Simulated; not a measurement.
Li16H: molecular dynamics (part 1 of 3)

Li16H (defect cell, 17 atoms in the cell), computed with DFT r2SCAN, scalar-relativistic, plane waves, PAW, no spin polarisation.

It belongs to a series of runs on one base structure; here: dynamics from the start. Figures and captions count atoms from 1; the log counts them from 0 in places.

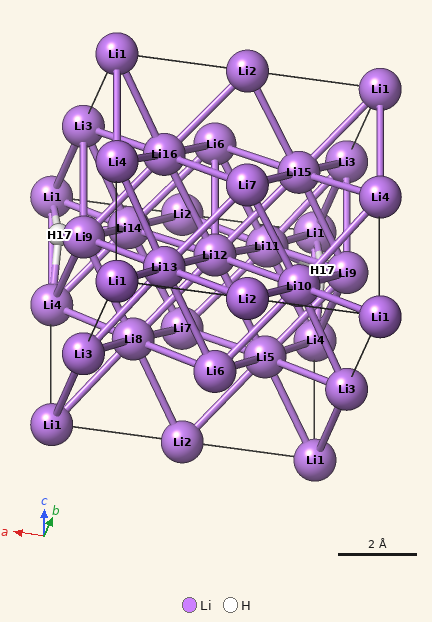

The structure as given in the input (ball-and-stick view of the cell of the calculation, seen at an oblique angle; atoms are numbered from 1 in the order of the input).

Input file:
```yaml
crystal:
  lattice:
    - [6.98, 0.0, 0.0]
    - [0.0, 6.98, 0.0]
    - [0.0, 0.0, 6.98]
  atoms:
    - { symbol: Li, position: [-7.369e-05, 0.01166157, -0.01102923] }
    - { symbol: Li, position: [0.50059095, -0.00253759, -6.189e-05] }
    - { symbol: Li, position: [0.00025055, 0.49838327, -0.00636733] }
    - { symbol: Li, position: [-1.461e-05, 0.01313308, 0.51424668] }
    - { symbol: Li, position: [0.24980998, 0.25316867, 0.25151109] }
    - { symbol: Li, position: [0.50010919, 0.49616209, -0.00455306] }
    - { symbol: Li, position: [0.50061436, -0.00468672, 0.50057891] }
    - { symbol: Li, position: [0.75038994, 0.25402177, 0.25154169] }
    - { symbol: Li, position: [0.00020098, 0.50220536, 0.50437302] }
    - { symbol: Li, position: [0.244659, 0.75387875, 0.25022069] }
    - { symbol: Li, position: [0.23804042, 0.23795773, 0.74991967] }
    - { symbol: Li, position: [0.50005408, 0.49569324, 0.50746539] }
    - { symbol: Li, position: [0.75648789, 0.75405311, 0.25017295] }
    - { symbol: Li, position: [0.76329638, 0.23734061, 0.7499543] }
    - { symbol: Li, position: [0.24418565, 0.75027765, 0.75058289] }
    - { symbol: Li, position: [0.75502643, 0.74875809, 0.75052026] }
    - { symbol: H, position: [0.00068981, 0.12557462, 0.75192106] }
basis:
  ecutwfc: 500.0
kpoints:
  mp_grid: { grid: [2, 2, 2] }
hamiltonian:
  xc: r2scan
scf:
  occupations: { method: fermi_dirac, width: 0.05 }
  lower_state_search: "off"
md:
  timestep: 0.75
  n_steps: 20
  ensemble: nvt_nose_hoover
  temperature: 1200.0
  initial_velocities: maxwell_boltzmann
  seed: 728723
  nose_hoover: { tau: 50.0, chain_length: 1 }
```

Run on 1 thread of Arm Neoverse V1, 24 GiB of memory available, shared host.

Command:
```bash
dft run input.yaml --threads 1 --pin off --max-ram 3072MiB --backend cpu --events-out ev --progress --plain --runs-dir out
```

Log:
```
Warning: md: disabling space-group detection — thermal motion breaks the input geometry's symmetry, so no spatial operation reduces the k-mesh or symmetrises the density; time reversal is kept, so that k and −k are solved as one point where they differ and the mesh holds both, and exact exchange and, on two spinor components, a DFT+U term hold to it where the run has them: on two components no moment then forms, and a state that bears one, which a typed moment (crystal.atoms[].spin; refused beside efield: under a hybrid functional) reaches, can lie lower, under hf by electronvolts; crystal.symmetry.detect: false (a key that needs symmetry detection or time reversal refuses this as the deck is read) with time_reversal: false beside it drops time reversal too
Engine: dft, aarch64-unknown-linux-gnu
Pseudopotentials: kind: paw
Pseudopotential: Li, paw, valence charge 3, recommended cutoff 500 eV (meta_gga), Li.paw
Pseudopotential: H, paw, valence charge 1, recommended cutoff 500 eV (meta_gga), H.paw
Functional definition: r2SCAN
  parameter k0 = 0.174
  parameter k1 = 0.065
  parameter a1 = 4.9479
  exchange = r2scan_x(k0 = k0, k1 = k1, a1 = a1)
  correlation = r2scan_c
Crystal: 17 atoms, lattice volume = 340.068 Å³
Basis set: ecut = 500 eV, 8601 PW (Γ), exchange–correlation on 216×216×216 points (64 copies of the dense FFT grid, shifted against one another)
Bands: 42, of which v1, the nominal top of the filled ones, is band 25 counted from 1 (24 counted from 0)
Symmetry: 1 space group operations
k-points: 8
Non-local potential: Li, projectors of the file, l = 0: 3, l = 1: 2, l = 2: 1
Non-local potential: H, projectors of the file, l = 0: 2, l = 1: 1
PAW form: soft (Blöchl's): semilocal exchange-correlation on the pseudo side does not see the compensation charge
PAW one-centre angular grid: Li, 302 points (default); XC on 327 of its mesh's 2665 points in the sphere
PAW one-centre angular grid: H, 302 points (default); XC on 160 Gauss nodes
Initial density: superposition of atomic densities (neutral atoms: chi_scale 0, normalization atom), corrected by the library's trained network
Initial wavefunctions: pseudopotential atomic-orbital guess
Functional: x = r2scan, c = r2scan; τ floored in thin density (d = 2e-4 eV/Å³)
SCF iter   1: F=-3298.157156 eV  HF=-3298.187938 eV  |F-HF|=3.08e-2  |Δ(HF+E_count)|=         —  Δρ=2.67e-3  dr2=3.84e-2  dr2_τ=6.81e-3  ethr=1.77e-3  ⟨swp⟩=8.1  Hψ=1681  notcnv=0  defer=42
preconditioner: auto → Kerker (q_TF=auto, 1.975 Å⁻¹)  [metal: Δε(μ)=0.072 eV  Ē_g=4.863 eV  σ=0.050 eV  W_gap=0.32  n_scr=32 (ndim 8)  ℏωp=8.3 eV  f_vac=0.000  D(μ)=17.64/eV (n_scr^D=170)]
SCF iter   2: F=-3298.174202 eV  HF=-3298.180126 eV  |F-HF|=5.92e-3  |Δ(HF+E_count)|=   7.81e-3  Δρ=1.42e-3  dr2=1.26e-2  dr2_τ=1.74e-4  ethr=7.84e-5  ⟨swp⟩=3.5  Hψ=724  notcnv=0  defer=52
SCF iter   3: F=-3298.178260 eV  HF=-3298.178711 eV  |F-HF|=4.50e-4  |Δ(HF+E_count)|=   1.42e-3  Δρ=3.36e-4  dr2=1.26e-3  dr2_τ=9.98e-6  ethr=2.58e-5  ⟨swp⟩=2.6  Hψ=398  notcnv=0  defer=52
SCF iter   4: F=-3298.178543 eV  HF=-3298.178607 eV  |F-HF|=6.43e-5  |Δ(HF+E_count)|=   1.03e-4  Δρ=9.21e-5  dr2=1.21e-4  dr2_τ=1.02e-6  ethr=2.56e-6  ⟨swp⟩=2.0  Hψ=376  notcnv=0  defer=52
SCF iter   5: F=-3298.178577 eV  HF=-3298.178586 eV  |F-HF|=9.03e-6  |Δ(HF+E_count)|=   2.15e-5  Δρ=3.50e-5  dr2=1.68e-5  dr2_τ=1.76e-7  ethr=2.46e-7  ⟨swp⟩=2.0  Hψ=352  notcnv=0  defer=52
SCF iter   6: F=-3298.178633 eV  HF=-3298.178634 eV  |F-HF|=7.00e-7  |Δ(HF+E_count)|=   4.78e-5  Δρ=9.14e-6  dr2=1.25e-6  dr2_τ=3.14e-9  ethr=3.43e-8  ⟨swp⟩=1.6  Hψ=321  notcnv=0  defer=52
SCF iter   7: F=-3298.178634 eV  HF=-3298.178634 eV  |F-HF|=2.39e-8  |Δ(HF+E_count)|=   5.02e-8  Δρ=2.50e-6  dr2=6.53e-8  dr2_τ=5.61e-10  ethr=2.55e-9  ⟨swp⟩=1.9  Hψ=295  notcnv=0  defer=52
SCF iter   8: F=-3298.178634 eV  HF=-3298.178634 eV  |F-HF|=1.24e-8  |Δ(HF+E_count)|=   2.36e-9  Δρ=8.30e-7  dr2=1.72e-8  dr2_τ=2.94e-11  ethr=3.47e-11  ⟨swp⟩=3.9  Hψ=833  notcnv=0
SCF iter   9: F=-3298.178634 eV  HF=-3298.178634 eV  |F-HF|=2.82e-10  |Δ(HF+E_count)|=   1.58e-9  Δρ=2.22e-7  dr2=6.67e-10  dr2_τ=2.46e-12  ethr=3.47e-11  ⟨swp⟩=3.0  Hψ=643  notcnv=0
SCF 1 converged in 9 iterations: F = -3298.178634 eV  dr2 = 6.67e-10
  greatest PAW one-centre occupation: 0.999 electrons in one spin orbital (limit 2), on the Li atom at site 0 (counted from 0), in its partial waves of l = 0
md step     0: t =     0.00 fs  T =  1200.0 K  F+E_penalty+E_count = -3298.17863372 eV  E_kin = 2.481792 eV  conserved = -3295.69684174 eV  (9 SCF iters)
Initial density: handed on by an earlier stage of this run
Initial wavefunctions: those handed on with the density
iter 1 solved again at ethr=3.11e-5 eV; its pass at ethr=3.10e-3 eV (dr2=1.53e-2 eV) is discarded
SCF iter   1: F=-3298.167460 eV  HF=-3298.168325 eV  |F-HF|=8.65e-4  |Δ(HF+E_count)|=         —  Δρ=7.96e-4  dr2=1.55e-2  dr2_τ=1.87e-3  ethr=3.11e-5  ⟨swp⟩=5.6  Hψ=1674  notcnv=0
preconditioner: auto → Kerker (q_TF=auto, 1.975 Å⁻¹)  [metal: Δε(μ)=0.061 eV  Ē_g=4.826 eV  σ=0.050 eV  W_gap=0.29  n_scr=32 (ndim 8)  ℏωp=8.3 eV  f_vac=0.000  D(μ)=19.00/eV (n_scr^D=178)]
SCF iter   2: F=-3298.174908 eV  HF=-3298.178138 eV  |F-HF|=3.23e-3  |Δ(HF+E_count)|=   9.81e-3  Δρ=4.28e-4  dr2=4.10e-3  dr2_τ=8.59e-6  ethr=3.11e-5  ⟨swp⟩=2.5  Hψ=495  notcnv=0  defer=15
SCF iter   3: F=-3298.177186 eV  HF=-3298.177480 eV  |F-HF|=2.93e-4  |Δ(HF+E_count)|=   6.58e-4  Δρ=1.31e-4  dr2=4.09e-4  dr2_τ=1.84e-6  ethr=8.37e-6  ⟨swp⟩=1.1  Hψ=372  notcnv=0  defer=15
SCF iter   4: F=-3298.177393 eV  HF=-3298.177451 eV  |F-HF|=5.87e-5  |Δ(HF+E_count)|=   2.84e-5  Δρ=6.04e-5  dr2=8.40e-5  dr2_τ=4.66e-7  ethr=8.36e-7  ⟨swp⟩=1.1  Hψ=344  notcnv=0  defer=15
SCF iter   5: F=-3298.177429 eV  HF=-3298.177445 eV  |F-HF|=1.56e-5  |Δ(HF+E_count)|=   6.49e-6  Δρ=2.80e-5  dr2=2.03e-5  dr2_τ=1.69e-8  ethr=1.71e-7  ⟨swp⟩=1.0  Hψ=343  notcnv=0  defer=15
SCF iter   6: F=-3298.177439 eV  HF=-3298.177440 eV  |F-HF|=7.95e-7  |Δ(HF+E_count)|=   5.02e-6  Δρ=6.76e-6  dr2=1.05e-6  dr2_τ=1.26e-9  ethr=4.14e-8  ⟨swp⟩=1.0  Hψ=343  notcnv=0  defer=15
SCF iter   7: F=-3298.177483 eV  HF=-3298.177483 eV  |F-HF|=4.12e-9  |Δ(HF+E_count)|=   4.36e-5  Δρ=7.57e-7  dr2=8.15e-9  dr2_τ=4.98e-11  ethr=3.47e-11  ⟨swp⟩=3.5  Hψ=985  notcnv=0
SCF iter   8: F=-3298.177483 eV  HF=-3298.177483 eV  |F-HF|=8.62e-10  |Δ(HF+E_count)|=  3.45e-10  Δρ=2.63e-7  dr2=1.31e-9  dr2_τ=3.96e-12  ethr=1.66e-11  ⟨swp⟩=2.1  Hψ=870  notcnv=0
SCF 2 converged in 8 iterations: F = -3298.177483 eV  dr2 = 1.31e-9
  greatest PAW one-centre occupation: 0.999 electrons in one spin orbital (limit 2), on the Li atom at site 10 (counted from 0), in its partial waves of l = 0
md step     1: t =     0.75 fs  T =  1199.4 K  F+E_penalty+E_count = -3298.17748335 eV  E_kin = 2.480644 eV  conserved = -3295.69683954 eV  (8 SCF iters)
iter 1 solved again at ethr=3.08e-5 eV; its pass at ethr=3.10e-3 eV (dr2=1.51e-2 eV) is discarded
SCF iter   1: F=-3298.161153 eV  HF=-3298.161942 eV  |F-HF|=7.89e-4  |Δ(HF+E_count)|=         —  Δρ=7.90e-4  dr2=1.53e-2  dr2_τ=1.86e-3  ethr=3.08e-5  ⟨swp⟩=3.9  Hψ=1504  notcnv=0  defer=1
preconditioner: auto → Kerker (q_TF=auto, 1.975 Å⁻¹)  [metal: Δε(μ)=0.058 eV  Ē_g=4.822 eV  σ=0.050 eV  W_gap=0.28  n_scr=32 (ndim 8)  ℏωp=8.3 eV  f_vac=0.000  D(μ)=18.86/eV (n_scr^D=178)]
SCF iter   2: F=-3298.168526 eV  HF=-3298.171734 eV  |F-HF|=3.21e-3  |Δ(HF+E_count)|=   9.79e-3  Δρ=4.25e-4  dr2=4.07e-3  dr2_τ=8.46e-6  ethr=3.08e-5  ⟨swp⟩=2.4  Hψ=500  notcnv=0
SCF iter   3: F=-3298.170795 eV  HF=-3298.171079 eV  |F-HF|=2.84e-4  |Δ(HF+E_count)|=   6.55e-4  Δρ=1.30e-4  dr2=3.98e-4  dr2_τ=1.84e-6  ethr=8.31e-6  ⟨swp⟩=1.0  Hψ=376  notcnv=0
SCF iter   4: F=-3298.170994 eV  HF=-3298.171051 eV  |F-HF|=5.66e-5  |Δ(HF+E_count)|=   2.80e-5  Δρ=5.94e-5  dr2=8.10e-5  dr2_τ=4.56e-7  ethr=8.12e-7  ⟨swp⟩=1.0  Hψ=363  notcnv=0
SCF iter   5: F=-3298.171032 eV  HF=-3298.171046 eV  |F-HF|=1.40e-5  |Δ(HF+E_count)|=   5.24e-6  Δρ=2.66e-5  dr2=1.82e-5  dr2_τ=1.52e-8  ethr=1.65e-7  ⟨swp⟩=1.0  Hψ=363  notcnv=0
[...]
md step     2: t =     1.50 fs  T =  1196.4 K  F+E_penalty+E_count = -3298.17108535 eV  E_kin = 2.474249 eV  conserved = -3295.69683693 eV  (8 SCF iters)
preconditioner: auto → Kerker (q_TF=auto, 1.975 Å⁻¹)  [metal: Δε(μ)=0.055 eV  Ē_g=4.817 eV  σ=0.050 eV  W_gap=0.26  n_scr=32 (ndim 8)  ℏωp=8.3 eV  f_vac=0.000  D(μ)=18.58/eV (n_scr^D=178)]
md step     3: t =     2.25 fs  T =  1190.8 K  F+E_penalty+E_count = -3298.15950161 eV  E_kin = 2.462674 eV  conserved = -3295.69683357 eV  (7 SCF iters)
preconditioner: auto → Kerker (q_TF=auto, 1.975 Å⁻¹)  [metal: Δε(μ)=0.051 eV  Ē_g=4.812 eV  σ=0.050 eV  W_gap=0.24  n_scr=32 (ndim 8)  ℏωp=8.3 eV  f_vac=0.000  D(μ)=18.19/eV (n_scr^D=170)]
md step     4: t =     3.00 fs  T =  1182.7 K  F+E_penalty+E_count = -3298.14281829 eV  E_kin = 2.446007 eV  conserved = -3295.69683007 eV  (7 SCF iters)
preconditioner: auto → Kerker (q_TF=auto, 1.975 Å⁻¹)  [metal: Δε(μ)=0.044 eV  Ē_g=4.811 eV  σ=0.050 eV  W_gap=0.21  n_scr=32 (ndim 8)  ℏωp=8.3 eV  f_vac=0.000  D(μ)=18.08/eV (n_scr^D=170)]
md step     5: t =     3.75 fs  T =  1172.2 K  F+E_penalty+E_count = -3298.12113911 eV  E_kin = 2.424361 eV  conserved = -3295.69682622 eV  (4 SCF iters)
preconditioner: auto → Kerker (q_TF=auto, 1.975 Å⁻¹)  [metal: Δε(μ)=0.007 eV  Ē_g=4.800 eV  σ=0.050 eV  W_gap=0.03  n_scr=32 (ndim 8)  ℏωp=8.3 eV  f_vac=0.000  D(μ)=17.55/eV (n_scr^D=170)]
md step     6: t =     4.50 fs  T =  1159.4 K  F+E_penalty+E_count = -3298.09458264 eV  E_kin = 2.397865 eV  conserved = -3295.69681950 eV  (3 SCF iters)
preconditioner: auto → Kerker (q_TF=auto, 1.975 Å⁻¹)  [metal: Δε(μ)=0.015 eV  Ē_g=4.786 eV  σ=0.050 eV  W_gap=0.08  n_scr=32 (ndim 8)  ℏωp=8.3 eV  f_vac=0.000  D(μ)=16.96/eV (n_scr^D=170)]
md step     7: t =     5.25 fs  T =  1144.3 K  F+E_penalty+E_count = -3298.06328032 eV  E_kin = 2.366661 eV  conserved = -3295.69681149 eV  (3 SCF iters)
preconditioner: auto → Kerker (q_TF=auto, 1.975 Å⁻¹)  [metal: Δε(μ)=0.016 eV  Ē_g=4.783 eV  σ=0.050 eV  W_gap=0.08  n_scr=32 (ndim 8)  ℏωp=8.3 eV  f_vac=0.000  D(μ)=16.32/eV (n_scr^D=146)]
md step     8: t =     6.00 fs  T =  1127.0 K  F+E_penalty+E_count = -3298.02737820 eV  E_kin = 2.330907 eV  conserved = -3295.69680226 eV  (3 SCF iters)
preconditioner: auto → Kerker (q_TF=auto, 1.975 Å⁻¹)  [metal: Δε(μ)=0.016 eV  Ē_g=4.781 eV  σ=0.050 eV  W_gap=0.08  n_scr=32 (ndim 8)  ℏωp=8.3 eV  f_vac=0.000  D(μ)=15.64/eV (n_scr^D=146)]
md step     9: t =     6.75 fs  T =  1107.6 K  F+E_penalty+E_count = -3297.98703377 eV  E_kin = 2.290774 eV  conserved = -3295.69679005 eV  (2 SCF iters)
preconditioner: auto → Kerker (q_TF=auto, 1.975 Å⁻¹)  [metal: Δε(μ)=0.019 eV  Ē_g=4.769 eV  σ=0.050 eV  W_gap=0.09  n_scr=32 (ndim 8)  ℏωp=8.3 eV  f_vac=0.000  D(μ)=14.54/eV (n_scr^D=122)]
md step    10: t =     7.50 fs  T =  1086.2 K  F+E_penalty+E_count = -3297.94241862 eV  E_kin = 2.246443 eV  conserved = -3295.69677973 eV  (7 SCF iters)
preconditioner: auto → Kerker (q_TF=auto, 1.975 Å⁻¹)  [metal: Δε(μ)=0.014 eV  Ē_g=4.766 eV  σ=0.050 eV  W_gap=0.07  n_scr=32 (ndim 8)  ℏωp=8.3 eV  f_vac=0.000  D(μ)=14.27/eV (n_scr^D=122)]
md step    11: t =     8.25 fs  T =  1062.8 K  F+E_penalty+E_count = -3297.89372200 eV  E_kin = 2.198121 eV  conserved = -3295.69676882 eV  (3 SCF iters)
preconditioner: auto → Kerker (q_TF=auto, 1.975 Å⁻¹)  [metal: Δε(μ)=0.012 eV  Ē_g=4.763 eV  σ=0.050 eV  W_gap=0.06  n_scr=32 (ndim 8)  ℏωp=8.3 eV  f_vac=0.000  D(μ)=13.60/eV (n_scr^D=92)]
md step    12: t =     9.00 fs  T =  1037.7 K  F+E_penalty+E_count = -3297.84115505 eV  E_kin = 2.146033 eV  conserved = -3295.69675748 eV  (3 SCF iters)
preconditioner: auto → Kerker (q_TF=auto, 1.975 Å⁻¹)  [metal: Δε(μ)=0.009 eV  Ē_g=4.761 eV  σ=0.050 eV  W_gap=0.05  n_scr=32 (ndim 8)  ℏωp=8.3 eV  f_vac=0.000  D(μ)=12.96/eV (n_scr^D=92)]
  greatest PAW one-centre occupation: 0.999 electrons in one spin orbital (limit 2), on the Li atom at site 13 (counted from 0), in its partial waves of l = 0
md step    13: t =     9.75 fs  T =  1010.8 K  F+E_penalty+E_count = -3297.78495430 eV  E_kin = 2.090431 eV  conserved = -3295.69674375 eV  (3 SCF iters)
preconditioner: auto → Kerker (q_TF=auto, 1.975 Å⁻¹)  [metal: Δε(μ)=0.007 eV  Ē_g=4.760 eV  σ=0.050 eV  W_gap=0.04  n_scr=32 (ndim 8)  ℏωp=8.3 eV  f_vac=0.000  D(μ)=12.36/eV (n_scr^D=92)]
md step    14: t =    10.50 fs  T =   982.3 K  F+E_penalty+E_count = -3297.72538764 eV  E_kin = 2.031597 eV  conserved = -3295.69672640 eV  (2 SCF iters)
preconditioner: auto → Kerker (q_TF=auto, 1.975 Å⁻¹)  [metal: Δε(μ)=0.005 eV  Ē_g=4.758 eV  σ=0.050 eV  W_gap=0.03  n_scr=32 (ndim 8)  ℏωp=8.3 eV  f_vac=0.000  D(μ)=11.80/eV (n_scr^D=80)]
md step    15: t =    11.25 fs  T =   952.5 K  F+E_penalty+E_count = -3297.66276053 eV  E_kin = 1.969844 eV  conserved = -3295.69670915 eV  (3 SCF iters)
preconditioner: auto → Kerker (q_TF=auto, 1.975 Å⁻¹)  [metal: Δε(μ)=0.003 eV  Ē_g=4.749 eV  σ=0.050 eV  W_gap=0.02  n_scr=32 (ndim 8)  ℏωp=8.3 eV  f_vac=0.000  D(μ)=11.29/eV (n_scr^D=80)]
md step    16: t =    12.00 fs  T =   921.4 K  F+E_penalty+E_count = -3297.59741654 eV  E_kin = 1.905532 eV  conserved = -3295.69668800 eV  (3 SCF iters)
preconditioner: auto → Kerker (q_TF=auto, 1.975 Å⁻¹)  [metal: Δε(μ)=0.002 eV  Ē_g=4.744 eV  σ=0.050 eV  W_gap=0.01  n_scr=32 (ndim 8)  ℏωp=8.3 eV  f_vac=0.000  D(μ)=10.83/eV (n_scr^D=80)]
md step    17: t =    12.75 fs  T =   889.2 K  F+E_penalty+E_count = -3297.52974326 eV  E_kin = 1.839057 eV  conserved = -3295.69666127 eV  (3 SCF iters)
preconditioner: auto → Kerker (q_TF=auto, 1.975 Å⁻¹)  [metal: Δε(μ)=0.010 eV  Ē_g=4.738 eV  σ=0.050 eV  W_gap=0.05  n_scr=32 (ndim 8)  ℏωp=8.3 eV  f_vac=0.000  D(μ)=10.42/eV (n_scr^D=80)]
md step    18: t =    13.50 fs  T =   856.2 K  F+E_penalty+E_count = -3297.46016969 eV  E_kin = 1.770855 eV  conserved = -3295.69663001 eV  (2 SCF iters)
preconditioner: auto → Kerker (q_TF=auto, 1.975 Å⁻¹)  [metal: Δε(μ)=0.011 eV  Ē_g=4.735 eV  σ=0.050 eV  W_gap=0.05  n_scr=32 (ndim 8)  ℏωp=8.3 eV  f_vac=0.000  D(μ)=10.06/eV (n_scr^D=80)]
```
